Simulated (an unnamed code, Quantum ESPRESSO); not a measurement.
# 1T-SiS2, layer by layer, part 2 of 7

Aim: screening, gap and ionisation potential of 1T-SiS2 against the number of layers.

Quantum ESPRESSO 7.5; plane-wave DFT, RPBE, GBRV ultrasoft pseudopotentials made under PBE; geometry by the unnamed code with PAW datasets.

So far: Starting point; Relaxation with the unnamed code, 1 layer.

## 3. Self-consistent run, 1 layer: no field

The zero-field run is the reference. tefield and dipfield are on already, so that all runs share k-points and boundary.

Level of this step: plane-wave DFT, RPBE, GBRV ultrasoft pseudopotentials made under PBE (Quantum ESPRESSO 7.5). input_dft overrides the functional of the files.

n1.f0.in reads:

```
&control
  prefix = 'n1.f0'
  outdir = './out'
  pseudo_dir = './pseudo'
  calculation = 'scf'
  tprnfor = .true.
  tefield = .true.
  dipfield = .true.
/
&system
  ibrav = 0
  nat = 3
  ntyp = 2
  ecutwfc = 40
  ecutrho = 200
  input_dft = 'rpbe'
  occupations = 'smearing'
  smearing = 'fd'
  degauss = 0.004
  edir = 3
  emaxpos = 0.97
  eopreg = 0.04
  eamp = 0.0
  nbnd = 12
/
&electrons
  conv_thr = 1e-09
  mixing_beta = 0.4
  electron_maxstep = 120
  mixing_mode = 'plain'
/
ATOMIC_SPECIES
  S   32.0600  s_pbe_v1.4.uspp.F.UPF
  Si  28.0850  si_pbe_v1.uspp.F.UPF
CELL_PARAMETERS angstrom
  3.29997924577640 0.00000000000000 0.00000000000000
  -1.64998962288820 2.85786585880378 0.00000000000000
  0.00000000000000 0.00000000000000 18.78885438200000
ATOMIC_POSITIONS crystal
  S   0.666666666667 0.333333333333 0.429540575772
  Si  -0.000000000000 -0.000000000000 0.499999999889
  S   0.333333333333 0.666666666667 0.570459424339
K_POINTS automatic
  12 12 1 0 0 0
```

Run with:

```console
OMP_NUM_THREADS=1 mpirun -n 4 pw.x -nk 4 -in n1.f0.in > n1.f0.out
```

What it wrote:

```text
Program PWSCF v.7.5 starts
[citation notice left out]

     Parallel version (MPI & OpenMP), running on       4 processor cores
     Number of MPI processes:                 4
     Threads/MPI process:                     1

     MPI processes distributed on     1 nodes
[...]
Current dimensions of program PWSCF are:
     Max number of different atomic species (ntypx) = 10
     Max number of k-points (npk) =  40000
     Max angular momentum in pseudopotentials (lmaxx) =  4
     Presently no symmetry can be used with electric field

     IMPORTANT: XC functional enforced from input :
     Exchange-correlation= RPBE
                           (   1   4  44   4   0   0   0)
     Any further DFT definition will be discarded
     Please, verify this is what you really want

     K-points division:     npool     =       4
     Subspace diagonalization in iterative solution of the eigenvalue problem:
     a serial algorithm will be used

     G-vector sticks info
     --------------------
     sticks:   dense  smooth     PW     G-vecs:    dense   smooth      PW
     Sum         535     433    151                56961    41051    7985

     Using Slab Decomposition

     bravais-lattice index     =            0
     lattice parameter (alat)  =       6.2361  a.u.
     unit-cell volume          =    1195.7763 (a.u.)^3
     number of atoms/cell      =            3
     number of atomic types    =            2
     number of electrons       =        16.00
     number of Kohn-Sham states=           12
     kinetic-energy cutoff     =      40.0000  Ry
     charge density cutoff     =     200.0000  Ry
     scf convergence threshold =      1.0E-09
     mixing beta               =       0.4000
     number of iterations used =            8  plain     mixing
     Exchange-correlation= RPBE
                           (   1   4  44   4   0   0   0)

     celldm(1)=   6.236057  celldm(2)=   0.000000  celldm(3)=   0.000000
     celldm(4)=   0.000000  celldm(5)=   0.000000  celldm(6)=   0.000000

     crystal axes: (cart. coord. in units of alat)
               a(1) = (   1.000000   0.000000   0.000000 )
               a(2) = (  -0.500000   0.866025   0.000000 )
               a(3) = (   0.000000   0.000000   5.693628 )

     reciprocal axes: (cart. coord. in units 2 pi/alat)
               b(1) = (  1.000000  0.577350 -0.000000 )
               b(2) = (  0.000000  1.154701  0.000000 )
               b(3) = (  0.000000 -0.000000  0.175635 )

     PseudoPot. # 1 for S  read from file:
     ./pseudo/s_pbe_v1.4.uspp.F.UPF
     Pseudo is Ultrasoft + core correction, Zval =  6.0
     Generated by new atomic code, or converted to UPF format
     Using radial grid of  907 points,  6 beta functions with:
                l(1) =   0
                l(2) =   0
                l(3) =   1
                l(4) =   1
                l(5) =   2
                l(6) =   2
     Q(r) pseudized with  8 coefficients,  rinner =    1.300   1.300   1.300
                                                       1.300   1.300

     PseudoPot. # 2 for Si read from file:
     ./pseudo/si_pbe_v1.uspp.F.UPF
     Pseudo is Ultrasoft + core correction, Zval =  4.0
     Generated by new atomic code, or converted to UPF format
     Using radial grid of  899 points,  6 beta functions with:
                l(1) =   0
                l(2) =   0
                l(3) =   1
                l(4) =   1
                l(5) =   2
                l(6) =   2
     Q(r) pseudized with  8 coefficients,  rinner =    0.900   0.900   0.900
                                                       0.900   0.900

     atomic species   valence    mass     pseudopotential
     S                 6.00    32.06000     S ( 1.00)
     Si                4.00    28.08500     Si( 1.00)

     No symmetry found

   Cartesian axes

     site n.     atom                  positions (alat units)
         1        S      tau(   1) = (   0.5000000   0.2886751   2.4456443  )
         2        Si     tau(   2) = (   0.0000000   0.0000000   2.8468140  )
         3        S      tau(   3) = (  -0.0000000   0.5773503   3.2479838  )

     number of k points=    74  Fermi-Dirac smearing, width (Ry)=  0.0040
                       cart. coord. in units 2pi/alat
        k(    1) = (   0.0000000   0.0000000   0.0000000), wk =   0.0138889
        k(    2) = (   0.0000000   0.0962250   0.0000000), wk =   0.0277778
        k(    3) = (   0.0000000   0.1924501   0.0000000), wk =   0.0277778
        k(    4) = (   0.0000000   0.2886751   0.0000000), wk =   0.0277778
        k(    5) = (   0.0000000   0.3849002   0.0000000), wk =   0.0277778
        k(    6) = (   0.0000000   0.4811252   0.0000000), wk =   0.0277778
        k(    7) = (   0.0000000  -0.5773503   0.0000000), wk =   0.0138889
        k(    8) = (   0.0833333   0.0481125   0.0000000), wk =   0.0277778
        k(    9) = (   0.0833333   0.1443376   0.0000000), wk =   0.0277778
        k(   10) = (   0.0833333   0.2405626   0.0000000), wk =   0.0277778
[...]
k(   74) = (  -0.5000000  -0.8660254   0.0000000), wk =   0.0138889

     Dense  grid:    56961 G-vectors     FFT dimensions: (  30,  30, 160)

     Smooth grid:    41051 G-vectors     FFT dimensions: (  25,  25, 144)

     Initial potential from superposition of free atoms

     starting charge      15.9993, renormalised to      16.0000

     negative rho (up, down):  3.574E-04 0.000E+00

     Adding external electric field

     Computed dipole along edir(3) :
        Dipole               -0.0000 Ry au,         -0.0000 Debye
        Dipole field         -0.0000 Ry au,

        Potential amp.        0.0000 Ry
        Total length         34.0856 bohr

     Starting wfcs are   12 randomized atomic wfcs

     Self-consistent Calculation

     iteration #  1     ecut=    40.00 Ry     beta= 0.40
     Davidson diagonalization with overlap
     ethr =  1.00E-02,  avg # of iterations =  4.0

     Threshold (ethr) on eigenvalues was too large:
     Diagonalizing with lowered threshold

     Davidson diagonalization with overlap
     ethr =  4.60E-04,  avg # of iterations =  3.8

     negative rho (up, down):  3.482E-04 0.000E+00

     Adding external electric field

     Computed dipole along edir(3) :
        Dipole                0.0001 Ry au,          0.0002 Debye
        Dipole field          0.0000 Ry au,

        Potential amp.       -0.0001 Ry
        Total length         34.0856 bohr

     total energy              =     -57.97162149 Ry
     estimated scf accuracy    <       0.07495882 Ry

     iteration #  2     ecut=    40.00 Ry     beta= 0.40
[...]
negative rho (up, down):  3.562E-04 0.000E+00

[...]
Dipole               -0.0002 Ry au,         -0.0006 Debye
[...]
total energy              =     -57.97503703 Ry
     estimated scf accuracy    <       0.01397087 Ry

     iteration #  3     ecut=    40.00 Ry     beta= 0.40
[...]
negative rho (up, down):  3.586E-04 0.000E+00

[...]
Dipole                0.0003 Ry au,          0.0009 Debye
[...]
total energy              =     -57.97698598 Ry
     estimated scf accuracy    <       0.00184925 Ry

     iteration #  4     ecut=    40.00 Ry     beta= 0.40
[...]
negative rho (up, down):  3.611E-04 0.000E+00

[...]
Dipole               -0.0012 Ry au,         -0.0030 Debye
[...]
total energy              =     -57.97717848 Ry
     estimated scf accuracy    <       0.00044400 Ry

     iteration #  5     ecut=    40.00 Ry     beta= 0.40
[...]
negative rho (up, down):  3.626E-04 0.000E+00

[...]
Dipole                0.0012 Ry au,          0.0032 Debye
[...]
total energy              =     -57.97724277 Ry
     estimated scf accuracy    <       0.00003147 Ry

     iteration #  6     ecut=    40.00 Ry     beta= 0.40
[...]
negative rho (up, down):  3.635E-04 0.000E+00

[...]
Dipole               -0.0002 Ry au,         -0.0005 Debye
[...]
total energy              =     -57.97725453 Ry
     estimated scf accuracy    <       0.00000785 Ry

     iteration #  7     ecut=    40.00 Ry     beta= 0.40
[...]
negative rho (up, down):  3.637E-04 0.000E+00

[...]
Dipole                0.0000 Ry au,          0.0000 Debye
[...]
total energy              =     -57.97725632 Ry
     estimated scf accuracy    <       0.00000562 Ry

     iteration #  8     ecut=    40.00 Ry     beta= 0.40
[...]
negative rho (up, down):  3.638E-04 0.000E+00

[...]
Dipole                0.0000 Ry au,          0.0000 Debye
[...]
total energy              =     -57.97725727 Ry
     estimated scf accuracy    <       0.00000007 Ry

     iteration #  9     ecut=    40.00 Ry     beta= 0.40
[...]
negative rho (up, down):  3.639E-04 0.000E+00

[...]
Dipole               -0.0000 Ry au,         -0.0000 Debye
[...]
total energy              =     -57.97725737 Ry
     estimated scf accuracy    <          9.1E-09 Ry

     iteration # 10     ecut=    40.00 Ry     beta= 0.40
[...]
negative rho (up, down):  3.640E-04 0.000E+00

[...]
Dipole                0.0000 Ry au,          0.0000 Debye
[...]
total energy              =     -57.97725736 Ry
     estimated scf accuracy    <       0.00000002 Ry

     iteration # 11     ecut=    40.00 Ry     beta= 0.40
[...]
negative rho (up, down):  3.641E-04 0.000E+00

[...]
Dipole               -0.0000 Ry au,         -0.0000 Debye
[...]
End of self-consistent calculation

          k = 0.0000 0.0000 0.0000 (  5159 PWs)   bands (ev):

   -17.7143 -15.1319  -7.9205  -3.6448  -2.9884  -2.9884  -2.9275  -2.9275
     1.3482   2.0568   2.6729   2.6729

          k = 0.0000 0.0962 0.0000 (  5125 PWs)   bands (ev):

   -17.6118 -15.0607  -7.8752  -4.0383  -3.5762  -3.5210  -3.1274  -2.6126
     1.6131   2.4060   2.8017   2.8747

          k = 0.0000 0.1925 0.0000 (  5105 PWs)   bands (ev):

   -17.3083 -14.8593  -7.8048  -5.5521  -4.1410  -4.0517  -3.4904  -2.5638
     1.1488   2.9088   3.4132   3.6144

          k = 0.0000 0.2887 0.0000 (  5129 PWs)   bands (ev):

   -16.8177 -14.5719  -8.1020  -6.7495  -4.9827  -4.6994  -3.3970  -2.7168
     0.3451   3.0636   3.6158   4.0089

          k = 0.0000 0.3849 0.0000 (  5107 PWs)   bands (ev):

   -16.1725 -14.3032  -9.1055  -7.3527  -5.3848  -5.1297  -3.3737  -2.9234
    -0.3832   2.8506   3.2317   4.3431

          k = 0.0000 0.4811 0.0000 (  5105 PWs)   bands (ev):

   -15.4519 -14.2472  -9.9638  -7.9384  -5.3982  -5.2209  -3.4709  -3.0809
    -0.8972   2.7476   2.8991   4.3688

[...]
the Fermi energy is    -1.7965 ev

!    total energy              =     -57.97725736 Ry
     estimated scf accuracy    <          6.5E-10 Ry
     smearing contrib. (-TS)   =      -0.00000001 Ry
     internal energy E=F+TS    =     -57.97725735 Ry

     The total energy is F=E-TS. E is the sum of the following terms:
     one-electron contribution =    -322.43314491 Ry
     hartree contribution      =     164.41604931 Ry
     xc contribution           =     -21.39438774 Ry
     ewald contribution        =     121.43422600 Ry
     electric field correction =       0.00000000 Ry

     convergence has been achieved in  11 iterations

     negative rho (up, down):  3.641E-04 0.000E+00

     Forces acting on atoms (cartesian axes, Ry/au):

     atom    1 type  1   force =     0.00000020   -0.00000015   -0.00237994
     atom    2 type  2   force =    -0.00000000    0.00000000   -0.00000049
     atom    3 type  1   force =    -0.00000020    0.00000015    0.00238043

     Total force =     0.003366     Total SCF correction =     0.000075

[...]
=------------------------------------------------------------------------------=
   JOB DONE.
=------------------------------------------------------------------------------=
[...]
```

This step gave:

| Property | Result |
| --- | --- |
| free energy | -788.8208 eV |
| Fermi energy | -1.796 eV |
| dipole along the normal | 0 e·Å |
| valence top, on the run's zero | -2.564 eV |
| conduction bottom, on the run's zero | -1.085 eV |
| gap by band count | 1.479 eV |

The run needed 11 iterations to bring the estimated error under 1e-09 Ry; the largest force on any atom, held or free, is 0.06 eV/Å.

## 4. Electrostatic potential, 1 layer

plot_num = 11 writes the bare and Hartree potential. It leaves out exchange and correlation, which fade slowly, so it flattens close to the surface.

n1.f0.pot.in reads:

```
&inputpp
  prefix = 'n1.f0'
  outdir = './out'
  filplot = 'n1.f0.pot.dat'
  plot_num = 11
/
```

Run with:

```console
OMP_NUM_THREADS=1 mpirun -n 4 pp.x -in n1.f0.pot.in > n1.f0.pot.out
```

What it wrote:

```text
[banner, memory and clock lines left out]
Program POST-PROC v.7.5 starts

          URL

     ./out/n1.f0.save/

     IMPORTANT: XC functional enforced from input :
     Exchange-correlation= RPBE
                           (   1   4  44   4   0   0   0)
     Any further DFT definition will be discarded
     Please, verify this is what you really want

     negative rho (up, down):  3.641E-04 0.000E+00

     Adding external electric field

     Computed dipole along edir(3) :
        Dipole               -0.0000 Ry au,         -0.0000 Debye
        Dipole field         -0.0000 Ry au,

        Potential amp.        0.0000 Ry
        Total length         34.0856 bohr

     Calling punch_plot, plot_num =  11

     Adding external electric field

     Computed dipole along edir(3) :
        Dipole               -0.0000 Ry au,         -0.0000 Debye
        Dipole field         -0.0000 Ry au,

        Potential amp.        0.0000 Ry
        Total length         34.0856 bohr

     Writing data to file  n1.f0.pot.dat
     Message from routine chdens:
     namelist plot not found or invalid, exiting

Note: The following floating-point exceptions are signalling: IEEE_UNDERFLOW_FLAG
Note: The following floating-point exceptions are signalling: IEEE_UNDERFLOW_FLAG
Note: The following floating-point exceptions are signalling: IEEE_UNDERFLOW_FLAG
Note: The following floating-point exceptions are signalling: IEEE_UNDERFLOW_FLAG
```

This step gave:

| Item | Value |
| --- | --- |
| slope of the potential above | 2.52e-5 eV/Å |
| upper vacuum line continued to the top atoms, over the valence top | 6.418 eV |
| slope of the potential below | -2.69e-5 eV/Å |
| lower vacuum line continued to the bottom atoms, over the valence top | 6.418 eV |
| vacuum level at the upper face over the valence top of the mesh | 6.418 eV |
| vacuum level at the lower face over the valence top of the mesh | 6.418 eV |

Electrostatic potential energy of an electron, with the sawtooth; zero at the highest filled level of the SCF mesh. The potential energy, planar mean by z:

```tsv
z (Å)	potential energy, planar mean (eV)
0	6.42
2	6.42
4	6.42
6	6.34
8	-11.5
10	-6.38
12	5.54
14	6.42
16	6.42
18	6.42
```

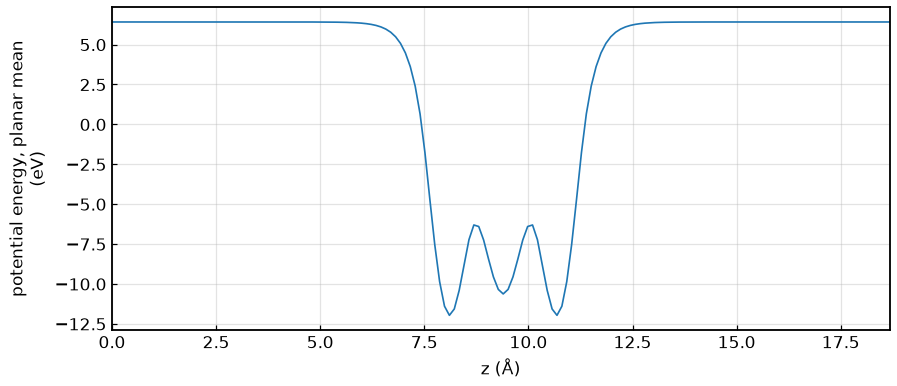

Potential energy, planar mean, plotted against z.

## 5. SCF with pw.x, 1 layer: field 0.1 V/Å

eamp is the field in Hartree atomic units (1 a.u. = 51.42 V/Å). With dipfield on, it is the field in the vacuum beside an isolated sheet. The run starts from the density of the one before.

n1.f1.in, as its differences from the input of step 3:

```diff
@@ -1,3 +1,3 @@
 &control
-  prefix = 'n1.f0'
+  prefix = 'n1.f1'
   outdir = './out'
@@ -22,3 +22,3 @@
   eopreg = 0.04
-  eamp = 0.0
+  eamp = 0.00194469
   nbnd = 12
@@ -30,2 +30,3 @@
   mixing_mode = 'plain'
+  startingpot = 'file'
 /
```

Run with:

```console
cp -r out/n1.f0.save out/n1.f1.save
OMP_NUM_THREADS=1 mpirun -n 4 pw.x -nk 4 -in n1.f1.in > n1.f1.out
```

What it wrote:

```text
[banner, memory and clock lines left out]
Program PWSCF v.7.5 starts
[...]
number of electrons       =        16.00
     number of Kohn-Sham states=           12
     kinetic-energy cutoff     =      40.0000  Ry
     charge density cutoff     =     200.0000  Ry
[...]
number of k points=    74  Fermi-Dirac smearing, width (Ry)=  0.0040
[...]
Dense  grid:    56961 G-vectors     FFT dimensions: (  30,  30, 160)
[...]
The initial density is read from file :
[...]
negative rho (up, down):  3.641E-04 0.000E+00
[...]
Starting wfcs are   12 randomized atomic wfcs
[...]
negative rho (up, down):  3.643E-04 0.000E+00
[...]
estimated scf accuracy    <       0.00361377 Ry
[...]
negative rho (up, down):  3.646E-04 0.000E+00
[...]
estimated scf accuracy    <       0.01347662 Ry
[...]
negative rho (up, down):  3.644E-04 0.000E+00
[...]
estimated scf accuracy    <       0.00003684 Ry
[...]
negative rho (up, down):  3.642E-04 0.000E+00
[...]
estimated scf accuracy    <       0.00001872 Ry
[...]
negative rho (up, down):  3.642E-04 0.000E+00
[...]
estimated scf accuracy    <       0.00000079 Ry
[...]
negative rho (up, down):  3.641E-04 0.000E+00
[...]
estimated scf accuracy    <       0.00000002 Ry
[...]
negative rho (up, down):  3.640E-04 0.000E+00
[...]
estimated scf accuracy    <          2.7E-09 Ry
[...]
negative rho (up, down):  3.639E-04 0.000E+00
[...]
Computed dipole along edir(3) :
        Dipole                0.0450 Ry au,          0.1143 Debye
        Dipole field          0.0005 Ry au,
        E field amplitude [Ha a.u.]:  1.9447E-03
        Potential amp.        0.1004 Ry
        Total length         34.0856 bohr
[...]
the Fermi energy is    -1.7826 ev
!    total energy              =     -57.97734476 Ry
     estimated scf accuracy    <          1.4E-10 Ry
     smearing contrib. (-TS)   =      -0.00000001 Ry
     internal energy E=F+TS    =     -57.97734474 Ry
[...]
one-electron contribution =    -322.43254420 Ry
     hartree contribution      =     164.41548471 Ry
     xc contribution           =     -21.39435758 Ry
     ewald contribution        =     121.43422600 Ry
     electric field correction =      -0.00015367 Ry
     convergence has been achieved in   8 iterations
     negative rho (up, down):  3.639E-04 0.000E+00
[...]
Total force =     0.003695     Total SCF correction =     0.000025
[...]
```

Hardware: 4 MPI ranks.

Numbers from this step:

| Property | Result |
| --- | --- |
| free energy | -788.8220 eV |
| Fermi energy | -1.783 eV |
| dipole along the normal | 0.02380 e·Å |
| valence top, on the run's zero | -2.550 eV |
| conduction bottom, on the run's zero | -1.071 eV |

## 6. Potential by pp.x, 1 layer

n1.f1.pot.in reads:

```
&inputpp
  prefix = 'n1.f1'
  outdir = './out'
  filplot = 'n1.f1.pot.dat'
  plot_num = 11
/
```

Run with:

```console
OMP_NUM_THREADS=1 mpirun -n 4 pp.x -in n1.f1.pot.in > n1.f1.pot.out
```

Read from the output:

* slope of the potential above: 0.1000 eV/Å
* upper vacuum line continued to the top atoms, over the valence top: 6.322 eV
* slope of the potential below: 0.09997 eV/Å
* lower vacuum line continued to the bottom atoms, over the valence top: 6.514 eV

The slope in the vacuum is 0.100 eV/Å for an applied 0.10 V/Å, as it should be.

(Part 2 of 7 ends here.)

[Logs are printed without paths, hosts, clocks, repeated set-up lines and the standing remarks that a program may print on its own settings, such as how far it seeks lower states.]

[Hosts, paths, dates, database ids (printed as entryN), source tags and the programs' standing remarks are cut or masked in the printed files.]

[Maps of the electrostatic potential energy from the unnamed code leave out the sawtooth potential of an applied field or a dipole correction, so their vacuum need not be flat; planar profiles and work functions include it.]
